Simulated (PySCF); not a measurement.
**Geometry relaxation, with input and output: C$_{5}$H$_{11}$Cl**

System: C$_{5}$H$_{11}$Cl.
Method: PBE0-D3(BJ)/def2-SVP geometry optimisation from a GFN2-xTB Hessian, gas phase (PySCF 2.14.0).

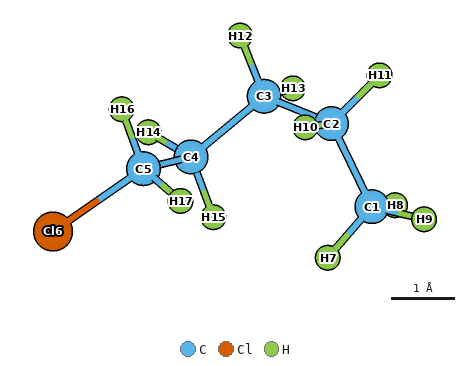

*The input geometry (ball-and-stick view, seen at a tilt; atoms are numbered from 1 in the order of the input).*

Bond lengths as drawn: C–C 1.52 to 1.53 Å, C–Cl 1.79 Å and C–H 1.09 Å.

### Input
```
{"job": {"kind": "geom", "xc": "PBE0", "basis": "def2-SVP", "d3": "d3bj", "grid": 1, "maxiter": 40}, "charge": 0, "multiplicity": 1}
C     -1.889038     0.645762    -0.154193
C     -0.960078     0.157264     0.951138
C     -0.044613    -0.987110     0.511800
C      0.886021    -0.657174    -0.657834
C      1.851606     0.468247    -0.327387
Cl     3.019054     0.695791    -1.660578
H     -1.331430     1.125013    -0.954490
H     -2.451019    -0.185420    -0.574446
H     -2.595888     1.370501     0.243116
H     -0.360667     0.991515     1.319530
H     -1.565018    -0.200370     1.787742
H      0.560182    -1.297795     1.367083
H     -0.663751    -1.837920     0.219389
H      1.461409    -1.551744    -0.905908
H      0.301308    -0.387824    -1.537835
H      2.434380     0.241726     0.565735
H      1.340544     1.421567    -0.202771
```

The first line tells a small driver script what to run in PySCF; the rest is the geometry in Å.

Launch command:
```bash
OMP_NUM_THREADS=1 python <driver script> task.json out
```

### The program's output
```
step      E/eV     max force
  0    -17869.49883   0.7418
  1    -17869.53878   0.1782
  2    -17869.54033   0.0575
  3    -17869.54070   0.0263
  4    -17869.54078   0.0065
```

### Trajectory as extended XYZ (Å, eV, eV/Å), 5 frames, from step=0 to step=4
```
17
Properties=species:S:1:pos:R:3:forces:R:3 step=0 energy=-17869.49883
C    -1.8890    0.6458   -0.1542    0.3850  -0.1060   0.5930
C    -0.9601    0.1573    0.9511   -0.0940  -0.3780  -0.5850
C    -0.0446   -0.9871    0.5118    0.0350   0.6180  -0.2310
C     0.8860   -0.6572   -0.6578   -0.0190   0.1560   0.7250
C     1.8516    0.4682   -0.3274   -0.1250  -0.4410  -0.5430
Cl    3.0191    0.6958   -1.6606    0.1340   0.0870  -0.0920
H    -1.3314    1.1250   -0.9545    0.1680   0.2130  -0.4170
H    -2.4510   -0.1854   -0.5744   -0.2790  -0.3180  -0.2410
H    -2.5959    1.3705    0.2431   -0.3270   0.3150   0.0620
H    -0.3607    0.9915    1.3195    0.1680   0.2990   0.2470
H    -1.5650   -0.2004    1.7877   -0.1290  -0.0210   0.3340
H     0.5602   -1.2978    1.3671    0.1750  -0.2260   0.2760
H    -0.6638   -1.8379    0.2194   -0.1760  -0.3450  -0.0190
H     1.4614   -1.5517   -0.9059    0.1890  -0.2030  -0.1690
H     0.3013   -0.3878   -1.5378   -0.1080   0.0700  -0.3700
H     2.4344    0.2417    0.5657    0.1250  -0.0030   0.2980
H     1.3405    1.4216   -0.2028   -0.1220   0.2840   0.1330
17
Properties=species:S:1:pos:R:3:forces:R:3 step=1 energy=-17869.53878
C    -1.8699    0.6700   -0.1548   -0.0930   0.0020  -0.0890
C    -0.9720    0.1403    0.9506    0.0480   0.1110   0.1200
C    -0.0439   -0.9932    0.5210    0.0010  -0.1250   0.0570
C     0.8996   -0.6822   -0.6377    0.0060  -0.0070  -0.1780
C     1.8419    0.4660   -0.3487    0.0270   0.1250   0.0980
Cl    2.9565    0.7786   -1.7186   -0.0650  -0.0410   0.0560
H    -1.2926    1.1268   -0.9761   -0.0260  -0.0190   0.0380
H    -2.4812   -0.1389   -0.5939    0.0490   0.0630   0.0240
H    -2.5628    1.4399    0.2224    0.0430  -0.0440  -0.0110
H    -0.3789    0.9735    1.3758   -0.0570  -0.0800  -0.0400
H    -1.5967   -0.2229    1.7857    0.0310   0.0130  -0.0370
H     0.5526   -1.3208    1.3926   -0.0390   0.0180  -0.0340
H    -0.6583   -1.8665    0.2344    0.0420   0.0410   0.0110
H     1.5009   -1.5763   -0.8741   -0.0350   0.0300   0.0090
H     0.3282   -0.4496   -1.5548    0.0480  -0.0190   0.0810
H     2.4693    0.2586    0.5341   -0.0460   0.0210  -0.0750
H     1.3002    1.4086   -0.1676    0.0660  -0.0910  -0.0310
17
Properties=species:S:1:pos:R:3:forces:R:3 step=2 energy=-17869.54033
C    -1.8806    0.6647   -0.1464   -0.0010  -0.0020  -0.0240
C    -0.9668    0.1428    0.9515   -0.0030  -0.0040   0.0180
C    -0.0428   -0.9928    0.5145   -0.0030  -0.0150   0.0050
C     0.8969   -0.6737   -0.6466   -0.0050  -0.0080  -0.0010
C     1.8429    0.4705   -0.3491    0.0100  -0.0380   0.0330
Cl    3.0069    0.7211   -1.6826    0.0330   0.0140  -0.0450
H    -1.3164    1.1395   -0.9649    0.0000  -0.0020   0.0060
H    -2.4764   -0.1497   -0.5903   -0.0020   0.0030   0.0050
H    -2.5837    1.4164    0.2421   -0.0040   0.0080   0.0020
H    -0.3712    0.9766    1.3629    0.0010  -0.0010   0.0040
H    -1.5796   -0.2178    1.7949    0.0040   0.0030  -0.0070
H     0.5552   -1.3240    1.3822   -0.0050   0.0080  -0.0110
H    -0.6578   -1.8632    0.2259    0.0040   0.0110   0.0030
H     1.4947   -1.5667   -0.8903   -0.0010   0.0100   0.0070
H     0.3245   -0.4329   -1.5574    0.0030  -0.0070  -0.0010
H     2.4328    0.2781    0.5592    0.0010  -0.0060  -0.0010
H     1.3145    1.4232   -0.2157   -0.0310   0.0260   0.0070
17
Properties=species:S:1:pos:R:3:forces:R:3 step=3 energy=-17869.54070
C    -1.8747    0.6682   -0.1519    0.0080  -0.0050   0.0150
C    -0.9696    0.1418    0.9521    0.0000  -0.0040  -0.0150
C    -0.0432   -0.9941    0.5191    0.0000   0.0120  -0.0070
C     0.8979   -0.6780   -0.6423    0.0010   0.0040   0.0170
C     1.8421    0.4687   -0.3480   -0.0100  -0.0080  -0.0230
Cl    2.9783    0.7463   -1.7036   -0.0010   0.0010   0.0020
H    -1.3031    1.1400   -0.9663    0.0040   0.0020  -0.0060
H    -2.4722   -0.1432   -0.5982   -0.0050  -0.0040  -0.0030
H    -2.5760    1.4236    0.2330   -0.0040   0.0060   0.0010
H    -0.3760    0.9735    1.3706    0.0010   0.0030   0.0030
H    -1.5890   -0.2207    1.7892   -0.0030   0.0000   0.0040
H     0.5537   -1.3212    1.3882    0.0030  -0.0040   0.0060
H    -0.6567   -1.8653    0.2319   -0.0030  -0.0050   0.0000
H     1.4970   -1.5708   -0.8816    0.0020  -0.0030  -0.0020
H     0.3261   -0.4414   -1.5542   -0.0020   0.0010  -0.0050
H     2.4514    0.2690    0.5452    0.0090  -0.0020   0.0110
H     1.3072    1.4156   -0.1930   -0.0020   0.0050   0.0030
17
Properties=species:S:1:pos:R:3:forces:R:3 step=4 energy=-17869.54078
C    -1.8716    0.6698   -0.1527   -0.0020   0.0000   0.0010
C    -0.9697    0.1404    0.9523    0.0000   0.0040   0.0010
C    -0.0433   -0.9956    0.5200    0.0000  -0.0010   0.0010
C     0.8982   -0.6798   -0.6409    0.0010   0.0010  -0.0040
C     1.8396    0.4697   -0.3488    0.0020   0.0000   0.0030
Cl    2.9708    0.7528   -1.7074   -0.0030  -0.0020   0.0020
H    -1.2971    1.1382   -0.9674   -0.0010  -0.0010   0.0010
H    -2.4730   -0.1393   -0.5989    0.0030   0.0040   0.0010
H    -2.5698    1.4293    0.2307    0.0030  -0.0030  -0.0010
H    -0.3764    0.9710    1.3739   -0.0020  -0.0020  -0.0020
H    -1.5916   -0.2225    1.7876    0.0010   0.0010  -0.0010
H     0.5529   -1.3230    1.3897   -0.0010   0.0000   0.0000
H    -0.6567   -1.8670    0.2326    0.0000   0.0000   0.0000
H     1.4995   -1.5719   -0.8787   -0.0010   0.0010   0.0000
H     0.3265   -0.4462   -1.5541    0.0020  -0.0010   0.0030
H     2.4528    0.2712    0.5428   -0.0040   0.0010  -0.0050
H     1.3020    1.4148   -0.1907    0.0020  -0.0030  -0.0010
```

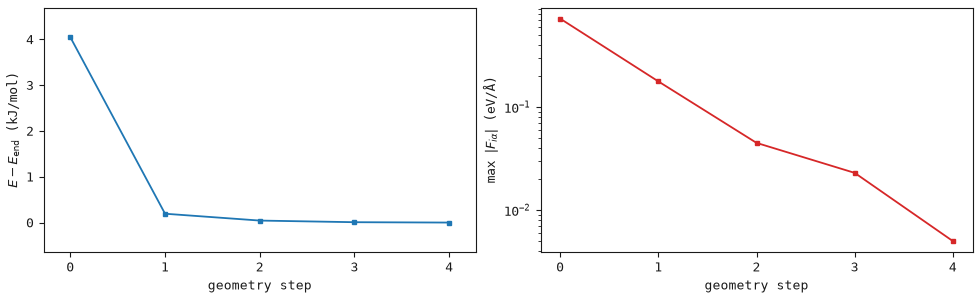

*Progress of the relaxation, step by step (steps are counted from 0).*

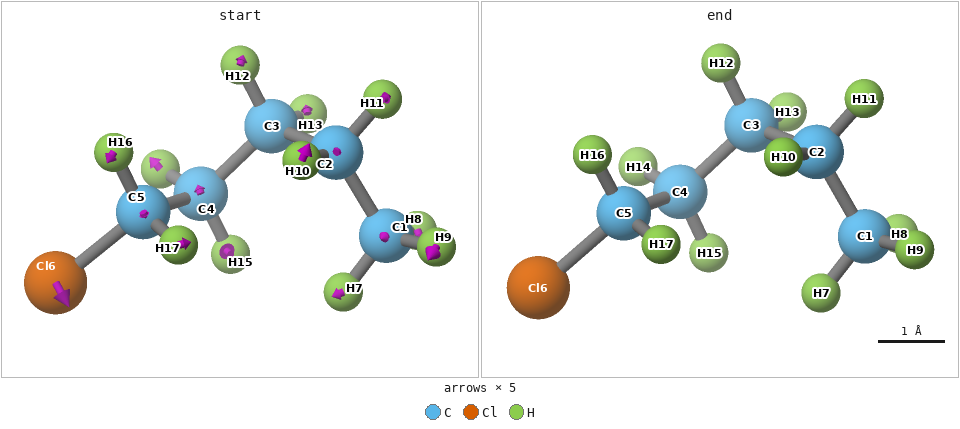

*Before (left) and after (right) the relaxation, at one scale (ball-and-stick view, seen at a tilt). The pink arrows give the displacements, magnified 5 times.*

The energy falls by 4.05 kJ/mol in 4 geometry steps. The largest force component goes from 0.72 to 0.005 eV/Å. The atom that moves furthest after the best rigid fit is Cl6 (0.088 Å). By element the largest moves are Cl 0.088 Å, H 0.066 Å, C 0.031 Å. Among the contacts that change: C1–H7 1.087 → 1.101 Å, C4–C5 1.519 → 1.514 Å. Among the angles that change: H10–C2–H11 107.2° → 105.1°. (Atoms are counted from 1 in the order of the input.)

### Results in brief

| quantity | value |
| --- | --- |
| outcome | converged |
| total energy | −656.693517 hartree |
| hardware | 1 CPU thread, shared host |
| wall time | 41 s |
| peak memory | 0.61 GiB |

Hardware: one thread of Arm Neoverse V1. The machine was shared with other jobs.
